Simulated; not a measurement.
Molecular dynamics of BH4ClO (part 1 of 3)

BH4ClO, computed with RKS PBE/def2-SVP.

It belongs to a series of runs on one base structure; here: dynamics from the highest image of the converged band.

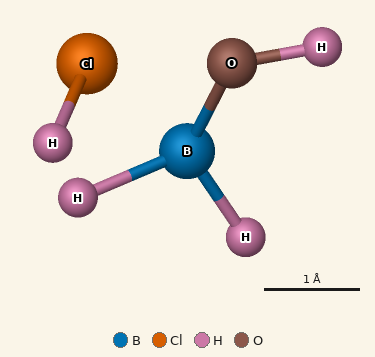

Fig. 1: The starting structure (ball-and-stick view, seen at a tilt). Bond lengths as drawn: B–H 1.21 to 1.34 Å, B–O 1.37 Å, Cl–H 1.62 Å and H–O 0.97 Å.

## Input file
```yaml
crystal:
  periodic: [false, false, false]
  atoms:
    - { symbol: B, position_ang: [-0.154331, 0.228614, 0.093663] }
    - { symbol: Cl, position_ang: [-0.001446, 0.120998, 2.253699] }
    - { symbol: H, position_ang: [0.920007, -0.173222, -0.295548] }
    - { symbol: O, position_ang: [-1.39214, -0.144928, -0.356212] }
    - { symbol: H, position_ang: [-1.394969, -1.056136, -0.696015] }
    - { symbol: H, position_ang: [-0.1169, 1.565672, 0.138625] }
    - { symbol: H, position_ang: [-0.13402, 1.262203, 1.111586] }
basis:
  gaussian: { orbitals: def2-SVP }
hamiltonian:
  xc: pbe
md:
  timestep: 0.5
  n_steps: 200
  ensemble: nve
  temperature: 100.0
  initial_velocities: maxwell_boltzmann
  seed: 11614
```

Machine: 1 thread of Arm Neoverse V2, 24 GiB of memory available, shared host.

Launched with:
```bash
dft run input.yaml --threads 1 --pin off --max-ram 2048MiB --backend cpu --events-out ev --progress --plain --runs-dir out
```

## Output
```
Engine: dft, aarch64-unknown-linux-gnu
Functional definition: PBE
  parameter kappa = 0.804
  parameter beta = 0.06672455060314922
  exchange = pbe_x(kappa = kappa, mu = beta*pi^2/3)
  correlation = pbe_c(beta = beta)
724 factors; their error is unknown
mean field evaluation 1: about -15291.7735 eV, gradient 5.0e1 eV
mean field evaluation 2: about -15268.6265 eV, gradient 1.2e2 eV
mean field evaluation 4: about -15296.6310 eV, gradient 5.8e0 eV
mean field evaluation 8: about -15296.6966 eV, gradient 1.3e-1 eV
mean field -15296.69669050 eV, -562.1432349024 hartree, gradient 3.6e-5 eV, S^2 0.000000; 0 other end points of the search recorded, 0 dependent functions left out
the calculation of the forces begins
reference -15296.69671674 eV, -562.1432358669 hartree; 17, 17 occupied and 49, 49 virtual orbitals, 724 factors
md step     0: t =     0.00 fs  T =   100.0 K  F+E_penalty+E_count = -15296.69669050 eV  E_kin = 0.064630 eV  conserved = -15296.63206050 eV  (24 SCF iters)
these checks for a lower state are left out or cut short: starts, cluster_reference, orbital_swaps, neighbouring_geometries, increment
724 factors; their error is unknown
mean field evaluation 16: about -15296.7205 eV, gradient 6.3e-1 eV
mean field -15296.69421984 eV, -562.1431441075 hartree, gradient 1.0e-5 eV, S^2 0.000000; 0 other end points of the search recorded, 0 dependent functions left out
the calculation of the forces begins
reference -15296.69424609 eV, -562.1431450719 hartree; 17, 17 occupied and 49, 49 virtual orbitals, 724 factors
md step     1: t =     0.50 fs  T =    96.2 K  F+E_penalty+E_count = -15296.69421984 eV  E_kin = 0.062204 eV  conserved = -15296.63201588 eV  (29 SCF iters)
[... from here on the SCF iterations and repeated set-up lines of each step are left out, up to the last step ...]
md step     2: t =     1.00 fs  T =    86.1 K  F+E_penalty+E_count = -15296.68754780 eV  E_kin = 0.055661 eV  conserved = -15296.63188680 eV  (29 SCF iters)
md step     3: t =     1.50 fs  T =    72.7 K  F+E_penalty+E_count = -15296.67869459 eV  E_kin = 0.046972 eV  conserved = -15296.63172263 eV  (29 SCF iters)
md step     4: t =     2.00 fs  T =    59.8 K  F+E_penalty+E_count = -15296.67020978 eV  E_kin = 0.038618 eV  conserved = -15296.63159132 eV  (29 SCF iters)
md step     5: t =     2.50 fs  T =    50.4 K  F+E_penalty+E_count = -15296.66413647 eV  E_kin = 0.032595 eV  conserved = -15296.63154180 eV  (30 SCF iters)
md step     6: t =     3.00 fs  T =    45.9 K  F+E_penalty+E_count = -15296.66126395 eV  E_kin = 0.029686 eV  conserved = -15296.63157780 eV  (30 SCF iters)
md step     7: t =     3.50 fs  T =    45.5 K  F+E_penalty+E_count = -15296.66106220 eV  E_kin = 0.029401 eV  conserved = -15296.63166162 eV  (30 SCF iters)
md step     8: t =     4.00 fs  T =    47.2 K  F+E_penalty+E_count = -15296.66224573 eV  E_kin = 0.030503 eV  conserved = -15296.63174300 eV  (29 SCF iters)
md step     9: t =     4.50 fs  T =    49.1 K  F+E_penalty+E_count = -15296.66354271 eV  E_kin = 0.031755 eV  conserved = -15296.63178749 eV  (29 SCF iters)
md step    10: t =     5.00 fs  T =    50.2 K  F+E_penalty+E_count = -15296.66423230 eV  E_kin = 0.032444 eV  conserved = -15296.63178873 eV  (29 SCF iters)
md step    11: t =     5.50 fs  T =    50.3 K  F+E_penalty+E_count = -15296.66426082 eV  E_kin = 0.032499 eV  conserved = -15296.63176198 eV  (30 SCF iters)
md step    12: t =     6.00 fs  T =    50.0 K  F+E_penalty+E_count = -15296.66401504 eV  E_kin = 0.032284 eV  conserved = -15296.63173139 eV  (30 SCF iters)
md step    13: t =     6.50 fs  T =    49.9 K  F+E_penalty+E_count = -15296.66394743 eV  E_kin = 0.032229 eV  conserved = -15296.63171827 eV  (30 SCF iters)
md step    14: t =     7.00 fs  T =    50.3 K  F+E_penalty+E_count = -15296.66424159 eV  E_kin = 0.032508 eV  conserved = -15296.63173324 eV  (29 SCF iters)
md step    15: t =     7.50 fs  T =    50.9 K  F+E_penalty+E_count = -15296.66464814 eV  E_kin = 0.032876 eV  conserved = -15296.63177190 eV  (29 SCF iters)
md step    16: t =     8.00 fs  T =    50.7 K  F+E_penalty+E_count = -15296.66455890 eV  E_kin = 0.032743 eV  conserved = -15296.63181558 eV  (26 SCF iters)
md step    17: t =     8.50 fs  T =    48.7 K  F+E_penalty+E_count = -15296.66331195 eV  E_kin = 0.031477 eV  conserved = -15296.63183529 eV  (30 SCF iters)
md step    18: t =     9.00 fs  T =    44.6 K  F+E_penalty+E_count = -15296.66063599 eV  E_kin = 0.028829 eV  conserved = -15296.63180656 eV  (29 SCF iters)
md step    19: t =     9.50 fs  T =    39.1 K  F+E_penalty+E_count = -15296.65702039 eV  E_kin = 0.025295 eV  conserved = -15296.63172537 eV  (29 SCF iters)
md step    20: t =    10.00 fs  T =    34.2 K  F+E_penalty+E_count = -15296.65375380 eV  E_kin = 0.022134 eV  conserved = -15296.63162024 eV  (29 SCF iters)
md step    21: t =    10.50 fs  T =    32.4 K  F+E_penalty+E_count = -15296.65246853 eV  E_kin = 0.020924 eV  conserved = -15296.63154440 eV  (28 SCF iters)
md step    22: t =    11.00 fs  T =    35.2 K  F+E_penalty+E_count = -15296.65432548 eV  E_kin = 0.022779 eV  conserved = -15296.63154604 eV  (28 SCF iters)
md step    23: t =    11.50 fs  T =    42.8 K  F+E_penalty+E_count = -15296.65929129 eV  E_kin = 0.027657 eV  conserved = -15296.63163457 eV  (29 SCF iters)
md step    24: t =    12.00 fs  T =    53.0 K  F+E_penalty+E_count = -15296.66600117 eV  E_kin = 0.034229 eV  conserved = -15296.63177188 eV  (29 SCF iters)
md step    25: t =    12.50 fs  T =    62.6 K  F+E_penalty+E_count = -15296.67233938 eV  E_kin = 0.040444 eV  conserved = -15296.63189534 eV  (28 SCF iters)
md step    26: t =    13.00 fs  T =    68.8 K  F+E_penalty+E_count = -15296.67639490 eV  E_kin = 0.044441 eV  conserved = -15296.63195397 eV  (28 SCF iters)
md step    27: t =    13.50 fs  T =    70.1 K  F+E_penalty+E_count = -15296.67725154 eV  E_kin = 0.045320 eV  conserved = -15296.63193112 eV  (29 SCF iters)
md step    28: t =    14.00 fs  T =    67.2 K  F+E_penalty+E_count = -15296.67525856 eV  E_kin = 0.043414 eV  conserved = -15296.63184484 eV  (29 SCF iters)
md step    29: t =    14.50 fs  T =    61.9 K  F+E_penalty+E_count = -15296.67176031 eV  E_kin = 0.040026 eV  conserved = -15296.63173407 eV  (29 SCF iters)
md step    30: t =    15.00 fs  T =    57.0 K  F+E_penalty+E_count = -15296.66848875 eV  E_kin = 0.036847 eV  conserved = -15296.63164194 eV  (29 SCF iters)
md step    31: t =    15.50 fs  T =    54.6 K  F+E_penalty+E_count = -15296.66688348 eV  E_kin = 0.035282 eV  conserved = -15296.63160174 eV  (29 SCF iters)
md step    32: t =    16.00 fs  T =    55.6 K  F+E_penalty+E_count = -15296.66756736 eV  E_kin = 0.035941 eV  conserved = -15296.63162681 eV  (29 SCF iters)
md step    33: t =    16.50 fs  T =    59.5 K  F+E_penalty+E_count = -15296.67014050 eV  E_kin = 0.038435 eV  conserved = -15296.63170576 eV  (29 SCF iters)
md step    34: t =    17.00 fs  T =    64.3 K  F+E_penalty+E_count = -15296.67336794 eV  E_kin = 0.041564 eV  conserved = -15296.63180439 eV  (25 SCF iters)
md step    35: t =    17.50 fs  T =    67.8 K  F+E_penalty+E_count = -15296.67571834 eV  E_kin = 0.043841 eV  conserved = -15296.63187757 eV  (30 SCF iters)
md step    36: t =    18.00 fs  T =    68.4 K  F+E_penalty+E_count = -15296.67606446 eV  E_kin = 0.044176 eV  conserved = -15296.63188863 eV  (29 SCF iters)
md step    37: t =    18.50 fs  T =    65.6 K  F+E_penalty+E_count = -15296.67423937 eV  E_kin = 0.042409 eV  conserved = -15296.63182992 eV  (29 SCF iters)
md step    38: t =    19.00 fs  T =    61.0 K  F+E_penalty+E_count = -15296.67114191 eV  E_kin = 0.039411 eV  conserved = -15296.63173093 eV  (29 SCF iters)
md step    39: t =    19.50 fs  T =    56.7 K  F+E_penalty+E_count = -15296.66827898 eV  E_kin = 0.036635 eV  conserved = -15296.63164408 eV  (29 SCF iters)
md step    40: t =    20.00 fs  T =    54.7 K  F+E_penalty+E_count = -15296.66696983 eV  E_kin = 0.035357 eV  conserved = -15296.63161260 eV  (29 SCF iters)
md step    41: t =    20.50 fs  T =    55.8 K  F+E_penalty+E_count = -15296.66769351 eV  E_kin = 0.036050 eV  conserved = -15296.63164328 eV  (29 SCF iters)
md step    42: t =    21.00 fs  T =    59.2 K  F+E_penalty+E_count = -15296.66998295 eV  E_kin = 0.038278 eV  conserved = -15296.63170524 eV  (29 SCF iters)
md step    43: t =    21.50 fs  T =    63.6 K  F+E_penalty+E_count = -15296.67288119 eV  E_kin = 0.041125 eV  conserved = -15296.63175584 eV  (29 SCF iters)
md step    44: t =    22.00 fs  T =    67.8 K  F+E_penalty+E_count = -15296.67559285 eV  E_kin = 0.043825 eV  conserved = -15296.63176772 eV  (29 SCF iters)
md step    45: t =    22.50 fs  T =    71.4 K  F+E_penalty+E_count = -15296.67791213 eV  E_kin = 0.046171 eV  conserved = -15296.63174101 eV  (30 SCF iters)
md step    46: t =    23.00 fs  T =    75.1 K  F+E_penalty+E_count = -15296.68023596 eV  E_kin = 0.048539 eV  conserved = -15296.63169669 eV  (29 SCF iters)
md step    47: t =    23.50 fs  T =    79.8 K  F+E_penalty+E_count = -15296.68324971 eV  E_kin = 0.051588 eV  conserved = -15296.63166187 eV  (29 SCF iters)
md step    48: t =    24.00 fs  T =    86.4 K  F+E_penalty+E_count = -15296.68750474 eV  E_kin = 0.055847 eV  conserved = -15296.63165735 eV  (30 SCF iters)
md step    49: t =    24.50 fs  T =    95.0 K  F+E_penalty+E_count = -15296.69308849 eV  E_kin = 0.061398 eV  conserved = -15296.63169010 eV  (30 SCF iters)
md step    50: t =    25.00 fs  T =   104.8 K  F+E_penalty+E_count = -15296.69950752 eV  E_kin = 0.067756 eV  conserved = -15296.63175185 eV  (29 SCF iters)
md step    51: t =    25.50 fs  T =   114.5 K  F+E_penalty+E_count = -15296.70582011 eV  E_kin = 0.074000 eV  conserved = -15296.63182024 eV  (29 SCF iters)
md step    52: t =    26.00 fs  T =   122.4 K  F+E_penalty+E_count = -15296.71099327 eV  E_kin = 0.079129 eV  conserved = -15296.63186427 eV  (26 SCF iters)
md step    53: t =    26.50 fs  T =   127.7 K  F+E_penalty+E_count = -15296.71438951 eV  E_kin = 0.082534 eV  conserved = -15296.63185532 eV  (29 SCF iters)
md step    54: t =    27.00 fs  T =   130.6 K  F+E_penalty+E_count = -15296.71620575 eV  E_kin = 0.084423 eV  conserved = -15296.63178247 eV  (29 SCF iters)
md step    55: t =    27.50 fs  T =   133.0 K  F+E_penalty+E_count = -15296.71762487 eV  E_kin = 0.085959 eV  conserved = -15296.63166602 eV  (29 SCF iters)
md step    56: t =    28.00 fs  T =   137.6 K  F+E_penalty+E_count = -15296.72048403 eV  E_kin = 0.088927 eV  conserved = -15296.63155662 eV  (29 SCF iters)
md step    57: t =    28.50 fs  T =   146.9 K  F+E_penalty+E_count = -15296.72648656 eV  E_kin = 0.094973 eV  conserved = -15296.63151335 eV  (29 SCF iters)
md step    58: t =    29.00 fs  T =   162.1 K  F+E_penalty+E_count = -15296.73630679 eV  E_kin = 0.104739 eV  conserved = -15296.63156790 eV  (29 SCF iters)
md step    59: t =    29.50 fs  T =   181.7 K  F+E_penalty+E_count = -15296.74911683 eV  E_kin = 0.117415 eV  conserved = -15296.63170203 eV  (29 SCF iters)
md step    60: t =    30.00 fs  T =   202.7 K  F+E_penalty+E_count = -15296.76286528 eV  E_kin = 0.131008 eV  conserved = -15296.63185733 eV  (29 SCF iters)
md step    61: t =    30.50 fs  T =   221.6 K  F+E_penalty+E_count = -15296.77516534 eV  E_kin = 0.143196 eV  conserved = -15296.63196912 eV  (30 SCF iters)
md step    62: t =    31.00 fs  T =   235.6 K  F+E_penalty+E_count = -15296.78428715 eV  E_kin = 0.152288 eV  conserved = -15296.63199904 eV  (29 SCF iters)
md step    63: t =    31.50 fs  T =   244.2 K  F+E_penalty+E_count = -15296.78976241 eV  E_kin = 0.157816 eV  conserved = -15296.63194646 eV  (30 SCF iters)
md step    64: t =    32.00 fs  T =   248.4 K  F+E_penalty+E_count = -15296.79241046 eV  E_kin = 0.160570 eV  conserved = -15296.63184017 eV  (30 SCF iters)
md step    65: t =    32.50 fs  T =   250.9 K  F+E_penalty+E_count = -15296.79390044 eV  E_kin = 0.162179 eV  conserved = -15296.63172123 eV  (29 SCF iters)
md step    66: t =    33.00 fs  T =   254.5 K  F+E_penalty+E_count = -15296.79610740 eV  E_kin = 0.164479 eV  conserved = -15296.63162809 eV  (29 SCF iters)
md step    67: t =    33.50 fs  T =   261.4 K  F+E_penalty+E_count = -15296.80050649 eV  E_kin = 0.168921 eV  conserved = -15296.63158525 eV  (29 SCF iters)
md step    68: t =    34.00 fs  T =   272.6 K  F+E_penalty+E_count = -15296.80778043 eV  E_kin = 0.176181 eV  conserved = -15296.63159912 eV  (28 SCF iters)
md step    69: t =    34.50 fs  T =   287.9 K  F+E_penalty+E_count = -15296.81772661 eV  E_kin = 0.186071 eV  conserved = -15296.63165569 eV  (29 SCF iters)
md step    70: t =    35.00 fs  T =   306.0 K  F+E_penalty+E_count = -15296.82948219 eV  E_kin = 0.197757 eV  conserved = -15296.63172530 eV  (25 SCF iters)
md step    71: t =    35.50 fs  T =   325.3 K  F+E_penalty+E_count = -15296.84198701 eV  E_kin = 0.210212 eV  conserved = -15296.63177488 eV  (28 SCF iters)
md step    72: t =    36.00 fs  T =   344.6 K  F+E_penalty+E_count = -15296.85449246 eV  E_kin = 0.222708 eV  conserved = -15296.63178483 eV  (28 SCF iters)
md step    73: t =    36.50 fs  T =   363.7 K  F+E_penalty+E_count = -15296.86685062 eV  E_kin = 0.235087 eV  conserved = -15296.63176348 eV  (29 SCF iters)
md step    74: t =    37.00 fs  T =   383.1 K  F+E_penalty+E_count = -15296.87937431 eV  E_kin = 0.247628 eV  conserved = -15296.63174637 eV  (28 SCF iters)
md step    75: t =    37.50 fs  T =   403.1 K  F+E_penalty+E_count = -15296.89230525 eV  E_kin = 0.260534 eV  conserved = -15296.63177081 eV  (27 SCF iters)
md step    76: t =    38.00 fs  T =   423.0 K  F+E_penalty+E_count = -15296.90525667 eV  E_kin = 0.273411 eV  conserved = -15296.63184549 eV  (28 SCF iters)
md step    77: t =    38.50 fs  T =   441.2 K  F+E_penalty+E_count = -15296.91708955 eV  E_kin = 0.285151 eV  conserved = -15296.63193810 eV  (28 SCF iters)
md step    78: t =    39.00 fs  T =   455.5 K  F+E_penalty+E_count = -15296.92640199 eV  E_kin = 0.294407 eV  conserved = -15296.63199470 eV  (27 SCF iters)
md step    79: t =    39.50 fs  T =   464.8 K  F+E_penalty+E_count = -15296.93234478 eV  E_kin = 0.300370 eV  conserved = -15296.63197494 eV  (27 SCF iters)
md step    80: t =    40.00 fs  T =   469.4 K  F+E_penalty+E_count = -15296.93523844 eV  E_kin = 0.303363 eV  conserved = -15296.63187591 eV  (27 SCF iters)
md step    81: t =    40.50 fs  T =   471.8 K  F+E_penalty+E_count = -15296.93662562 eV  E_kin = 0.304894 eV  conserved = -15296.63173184 eV  (26 SCF iters)
md step    82: t =    41.00 fs  T =   475.2 K  F+E_penalty+E_count = -15296.93874993 eV  E_kin = 0.307154 eV  conserved = -15296.63159629 eV  (27 SCF iters)
md step    83: t =    41.50 fs  T =   483.1 K  F+E_penalty+E_count = -15296.94372796 eV  E_kin = 0.312208 eV  conserved = -15296.63151971 eV  (28 SCF iters)
md step    84: t =    42.00 fs  T =   497.0 K  F+E_penalty+E_count = -15296.95276175 eV  E_kin = 0.321231 eV  conserved = -15296.63153123 eV  (27 SCF iters)
md step    85: t =    42.50 fs  T =   516.9 K  F+E_penalty+E_count = -15296.96567545 eV  E_kin = 0.334045 eV  conserved = -15296.63163027 eV  (27 SCF iters)
md step    86: t =    43.00 fs  T =   540.2 K  F+E_penalty+E_count = -15296.98092406 eV  E_kin = 0.349138 eV  conserved = -15296.63178588 eV  (27 SCF iters)
md step    87: t =    43.50 fs  T =   563.4 K  F+E_penalty+E_count = -15296.99607970 eV  E_kin = 0.364134 eV  conserved = -15296.63194539 eV  (27 SCF iters)
md step    88: t =    44.00 fs  T =   582.7 K  F+E_penalty+E_count = -15297.00865521 eV  E_kin = 0.376604 eV  conserved = -15296.63205129 eV  (26 SCF iters)
md step    89: t =    44.50 fs  T =   595.6 K  F+E_penalty+E_count = -15297.01699872 eV  E_kin = 0.384936 eV  conserved = -15296.63206270 eV  (25 SCF iters)
md step    90: t =    45.00 fs  T =   601.8 K  F+E_penalty+E_count = -15297.02091964 eV  E_kin = 0.388944 eV  conserved = -15296.63197574 eV  (26 SCF iters)
md step    91: t =    45.50 fs  T =   603.3 K  F+E_penalty+E_count = -15297.02174035 eV  E_kin = 0.389910 eV  conserved = -15296.63183009 eV  (27 SCF iters)
```

The PBE/def2-SVP dynamics run behind this (7 atoms in its input) took 3.9 min (wall time) on one thread of Arm Neoverse V2. The machine was shared, so the time is rough. The program was a development build.
